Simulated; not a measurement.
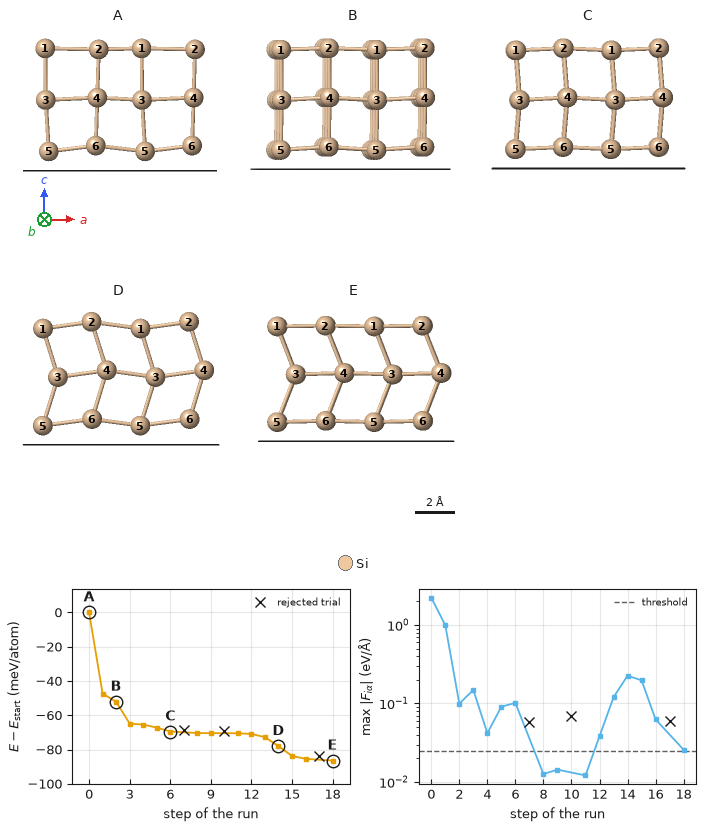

Frames of a relaxation of a free-standing layer of Si (a generated structure, set up in P1) (coarse preliminary run), marked on the history of the run. Style: ball-and-stick. Shown: the 2 × 3 repeat of the cell, outlined in the plane, without the vacuum, along the b axis.

Level of theory: DFT PBE, scalar-relativistic, plane waves, PAW.

Input
```yaml
crystal:
  lattice:
    - [4.9843986469, -0.0442068331, 0.0]
    - [-0.0221034165, 2.481622506, 0.0]
    - [0.0, 0.0, 33.7578955357]
  atoms:
    - { symbol: Si, position: [0.2232810184, 0.4885855727, 0.3554080309] }
    - { symbol: Si, position: [0.7780564656, 0.4763137762, 0.3538833615] }
    - { symbol: Si, position: [0.228231781, 0.4910286463, 0.2764356474] }
    - { symbol: Si, position: [0.7631116952, 0.4921624375, 0.2799735317] }
    - { symbol: Si, position: [0.259890678, 0.5401694777, 0.1975287953] }
    - { symbol: Si, position: [0.7474283618, 0.5117400895, 0.2064429953] }
  periodic: [true, true, false]
basis:
  ecutwfc: 420
kpoints:
  mp_grid: { grid: [4, 8, 1] }
hamiltonian:
  xc: pbe
scf:
  occupations: { method: gaussian, width: 0.2 }
  lower_state_search: "off"
output:
  forces: true
  stress: true
  eigenvalues: true
relax:
  adjacent_minimum: "off"
  f_tol: 0.025
  max_steps: 60
  cell: { stress_2d_tol: 0.08 }
```

Run as
```bash
dft run input.yaml --threads 1 --pin off --max-ram 2048MiB --backend cpu --events-out ev --progress --plain --runs-dir out
```

> What happens along the run?

The run was cut off at its time limit before the relaxation converged, so the last structure is only a point on the way. After 15 accepted moves (18 points after the start) the energy has fallen by 86.5 meV per atom. Largest force component: 2.2 eV/Å at the start, 0.026 eV/Å at the end. The line search rejected the trial steps at points 7, 10, 17 of the run. The largest move relative to the cell and the layer's centre is that of Si3, 0.75 Å within the plane. In the plane the drawn cell goes a 9.969 → 10.029 Å (+0.6 %), b 7.445 → 7.319 Å (−1.7 %). Among the contacts that change: Si2–Si3 3.788 → 2.962 Å, Si4–Si5 3.726 → 2.974 Å, Si3–Si6 3.504 → 2.856 Å, Si1–Si4 3.427 → 2.860 Å. Bond angles that change, for instance: Si2–Si4–Si6 179.8° → 137.3°, Si1–Si3–Si5 176.2° → 137.6°, Si3–Si5–Si6 79.9° → 109.7°. From step 0 to 2: Si2 moves most (0.17 Å), energy −52.1 meV per atom. From step 2 to 6: Si3 moves most (0.19 Å), energy −17.4 meV per atom. From step 6 to 14: Si4 moves most (0.42 Å), energy −8.5 meV per atom. From step 14 to 18: Si2 moves most (0.21 Å), energy −8.4 meV per atom.

```json
{"step": "0", "E − E(0), meV/atom": "0.00", "largest force component, eV/Å": "2.2285", "note": ""}
{"step": "1", "E − E(0), meV/atom": "-47.31", "largest force component, eV/Å": "0.9928", "note": ""}
{"step": "2", "E − E(0), meV/atom": "-52.10", "largest force component, eV/Å": "0.0994", "note": ""}
{"step": "3", "E − E(0), meV/atom": "-64.81", "largest force component, eV/Å": "0.1487", "note": ""}
{"step": "4", "E − E(0), meV/atom": "-65.42", "largest force component, eV/Å": "0.0418", "note": ""}
{"step": "5", "E − E(0), meV/atom": "-67.20", "largest force component, eV/Å": "0.0910", "note": ""}
{"step": "6", "E − E(0), meV/atom": "-69.48", "largest force component, eV/Å": "0.1015", "note": ""}
{"step": "7", "E − E(0), meV/atom": "-68.75", "largest force component, eV/Å": "0.0580", "note": "rejected"}
{"step": "8", "E − E(0), meV/atom": "-70.36", "largest force component, eV/Å": "0.0126", "note": ""}
{"step": "9", "E − E(0), meV/atom": "-70.41", "largest force component, eV/Å": "0.0144", "note": ""}
{"step": "10", "E − E(0), meV/atom": "-69.44", "largest force component, eV/Å": "0.0691", "note": "rejected"}
{"step": "11", "E − E(0), meV/atom": "-70.50", "largest force component, eV/Å": "0.0121", "note": ""}
{"step": "12", "E − E(0), meV/atom": "-70.88", "largest force component, eV/Å": "0.0382", "note": ""}
{"step": "13", "E − E(0), meV/atom": "-72.77", "largest force component, eV/Å": "0.1198", "note": ""}
{"step": "14", "E − E(0), meV/atom": "-78.00", "largest force component, eV/Å": "0.2259", "note": ""}
{"step": "15", "E − E(0), meV/atom": "-83.72", "largest force component, eV/Å": "0.1970", "note": ""}
{"step": "16", "E − E(0), meV/atom": "-85.40", "largest force component, eV/Å": "0.0625", "note": ""}
{"step": "17", "E − E(0), meV/atom": "-83.50", "largest force component, eV/Å": "0.0601", "note": "rejected"}
{"step": "18", "E − E(0), meV/atom": "-86.45", "largest force component, eV/Å": "0.0257", "note": ""}
```

Time and hardware: the PBE cell relaxation behind this (6 atoms in its input) was stopped at its time limit after 5.2 min of wall time on one thread of Arm Neoverse V2, with a peak memory of 0.5 GiB. The host was shared, and the program was a development build.
